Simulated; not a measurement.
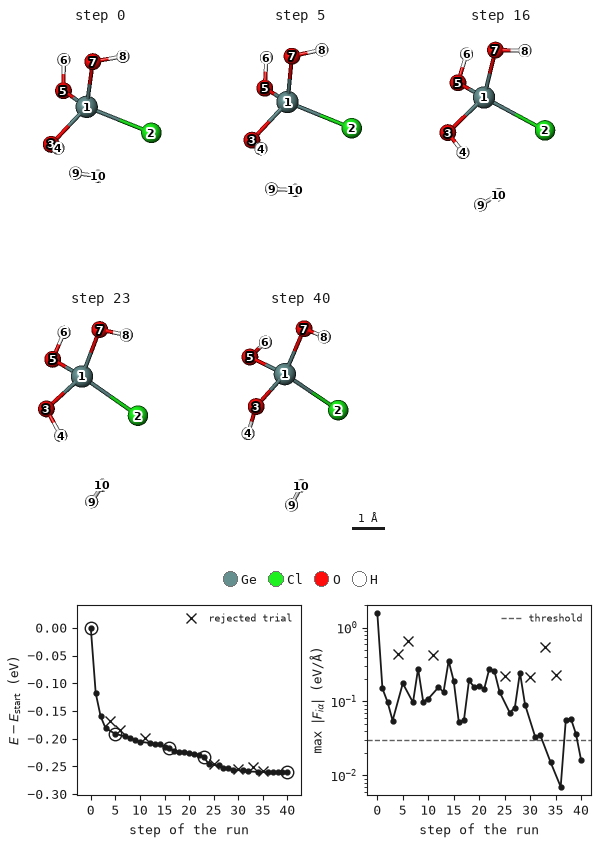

Frames of a relaxation of GeH₅O₃Cl, marked on the history of the run. Style: ball-and-stick. Shown from a free direction.

The run was meant to prepare an end point of a later path (reaction) calculation, from a guessed geometry; whether the relaxed structure still is that end point isn't judged here.

All numbers below come from RKS BLYP/def2-SVP.

The input:
```yaml
crystal:
  periodic: [false, false, false]
  atoms:
    - { symbol: Ge, position_ang: [-0.083061, -0.155844, 0.023697] }
    - { symbol: Cl, position_ang: [-0.076522, -0.354824, 2.230226] }
    - { symbol: O, position_ang: [1.558343, -0.145719, -0.665403] }
    - { symbol: H, position_ang: [1.933923, -1.048207, -0.626635] }
    - { symbol: O, position_ang: [-0.86052, 1.355501, -0.509565] }
    - { symbol: H, position_ang: [-1.741335, 1.134242, -0.875521] }
    - { symbol: O, position_ang: [-1.018042, -1.565319, -0.586599] }
    - { symbol: H, position_ang: [-1.390802, -2.071253, 0.164652] }
    - { symbol: H, position_ang: [1.239496, 2.10134, 0.898261] }
    - { symbol: H, position_ang: [1.143519, 1.812483, 1.550387] }
basis:
  gaussian: { orbitals: def2-SVP }
hamiltonian:
  xc: blyp
relax:
  f_tol: 0.03
  max_steps: 50
```

Launched with:
```bash
dft run input.yaml --threads 4 --pin off --max-ram 5120MiB --backend cpu --events-out ev --progress --plain --runs-dir out
```

> Describe the path.

The atom that moves furthest after the best rigid fit is H9 (1.80 Å). By element the largest moves are H 1.80 Å, O 1.00 Å, Ge 0.59 Å, Cl 0.53 Å. Among the contacts that change: H9–H10 0.720 → 0.766 Å, Ge1–O7 1.798 → 1.782 Å, Ge1–Cl2 2.215 → 2.207 Å. Bond angles that change, for instance: Cl2–Ge1–O7 105.6° → 110.2°, Ge1–O5–H6 108.2° → 110.9°, O3–Ge1–O5 106.4° → 109.0°. Among other motions, groups turn about Ge1–O3 by about 125°, Ge1–O7 by about 60°, Ge1–O5 by about 55°. After 33 accepted moves (40 points after the start) the energy has fallen by 0.261 eV. Largest force component: 1.6 eV/Å at the start, 0.016 eV/Å at the end. The line search rejected the trial steps at points 4, 6, 11, 25, 30, 33, 35 of the run, counted from 0. The forces were under the threshold at step 34 (counted from 0), but the run went on from there. From step 0 to 5: H9 moves most (0.67 Å), energy −0.191 eV. From step 5 to 16: H9 moves most (0.63 Å), energy −0.026 eV. From step 16 to 23: H9 moves most (0.55 Å), energy −0.015 eV. From step 23 to 40: H4 moves most (0.56 Å), energy −0.028 eV.

```csv
step,"E − E(0), eV","largest force component, eV/Å",note
0,0.0000,1.5571,
1,-0.1176,0.1500,
2,-0.1595,0.0985,
3,-0.1809,0.0552,
4,-0.1686,0.4419,rejected
5,-0.1912,0.1758,
6,-0.1851,0.6524,rejected
7,-0.1958,0.0971,
8,-0.1978,0.2781,
9,-0.2026,0.1000,
10,-0.2053,0.1087,
12,-0.2077,0.1557,
13,-0.2096,0.1348,
15,-0.2140,0.1895,
16,-0.2172,0.0523,
18,-0.2235,0.1930,
19,-0.2244,0.1568,
21,-0.2278,0.1499,
23,-0.2321,0.2549,
24,-0.2461,0.1346,
26,-0.2480,0.0707,
27,-0.2528,0.0828,
29,-0.2559,0.0907,
31,-0.2573,0.0331,
32,-0.2589,0.0349,
34,-0.2597,0.0152,
35,-0.2585,0.2274,rejected
37,-0.2603,0.0558,
38,-0.2604,0.0587,
40,-0.2606,0.0162,
```

Limits of the set-up: the start holds two separate molecules, 2.6 Å apart at their closest, whose relative position is a soft coordinate and is computed without a dispersion correction.

Cost: the BLYP/def2-SVP relaxation behind this (10 atoms in its input) took 59 s (wall time) on 4 threads of Arm Neoverse V1, with a peak memory of 0.18 GiB. The host was shared with other jobs. The program was a development build.
